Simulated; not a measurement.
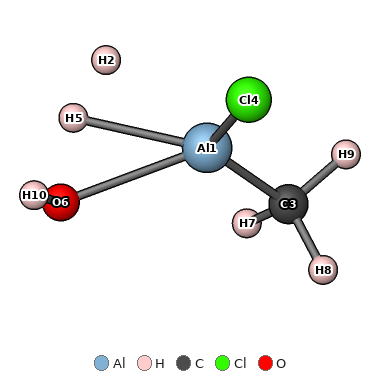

The system is the reacting system CH₆AlClO (fragments CH₄AlCl + H₂O where the first distance is long, CH₄AlClO + H₂ where the second is long); the picture shows the reference structure. First axis: distance Al1–O6 (bond that forms). Second axis: distance H5–O6 (bond that breaks). Relaxed at each point: all other coordinates. The scan uses an 8 × 8 grid. Points are written as (first, second). Energies: eV, counted from the lowest grid point. Energies and slopes of some neighbouring points disagree (a jump in structure or state, or too coarse a mesh). The reference is spin-restricted, so regions where a bond is pulled apart into radicals lie too high. Theory: RKS r2SCAN-D4/def2-SVP.

Its coordinates:

```yaml
atoms:
  - { symbol: Al, position_ang: [-0.3723, 0.0406, 0.4014] }
  - { symbol: H, position_ang: [0.5484, -1.6919, 0.8040] }
  - { symbol: C, position_ang: [-0.7820, 0.2981, -1.4619] }
  - { symbol: Cl, position_ang: [-1.5654, 0.5960, 2.0481] }
  - { symbol: H, position_ang: [1.2044, -0.9704, 0.9434] }
  - { symbol: O, position_ang: [1.7321, 0.1976, 0.9365] }
  - { symbol: H, position_ang: [0.0338, -0.0790, -2.0987] }
  - { symbol: H, position_ang: [-0.9256, 1.3676, -1.6896] }
  - { symbol: H, position_ang: [-1.7087, -0.2268, -1.7459] }
  - { symbol: H, position_ang: [1.8353, 0.4683, 1.8628] }
```

Range: distance Al1–O6 (bond that forms) from 1.683 to 3.183 Å; distance H5–O6 (bond that breaks) from 0.873 to 2.673 Å.

Question: What will the energy surface look like?

Answer: The lowest grid point is at (1.683 Å, 2.673 Å). It lies in a valley that leaves the map towards separated partners. Some other grid points that lie below all their computed neighbours, which need not make them true minima: (1.996 Å, 1.031 Å) (0.29 eV higher). The highest grid point, (3.183 Å, 2.673 Å), lies 4.65 eV above the lowest.

```
second ↓, first →  1.683  1.815  1.996  2.203  2.428  2.668  2.920  3.183
            2.673   0.00   0.13   0.69   1.53   2.43   3.28   4.02   4.65
            2.358   0.02   0.13   0.68   1.50   2.38   3.20   3.92   4.53
            2.055   0.09   0.18   0.70   1.48   2.32   3.10   3.76   4.31
            1.767   0.27   0.32   0.78   1.48   2.22   2.89   3.44   3.85
            1.497   0.60   0.57   0.90   1.43   1.99   2.47   2.86   3.14
            1.249   1.04   0.83   0.88   1.15   1.46   1.74   1.96   2.14
            1.031   0.97   0.48   0.29   0.37   0.56   0.76   0.94   1.09
            0.873   1.18   0.70   0.51   0.59   0.77   0.97   1.14   1.28
```

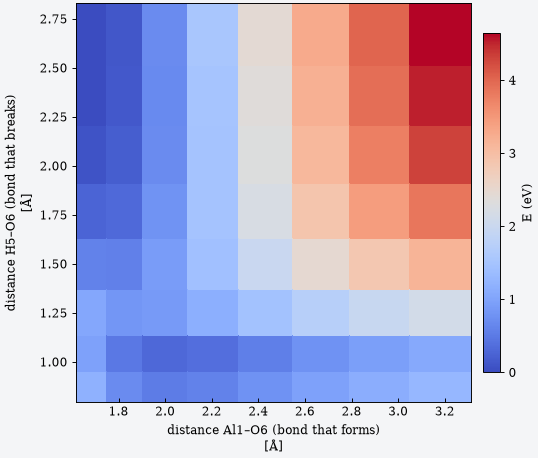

The picture shows one coloured cell a grid point.

The whole map (64 points run) took 25 min on 1 thread of Intel(R) Xeon(R) Platinum 8375C CPU @ 2.90GHz (Ice Lake), with other jobs on the host.
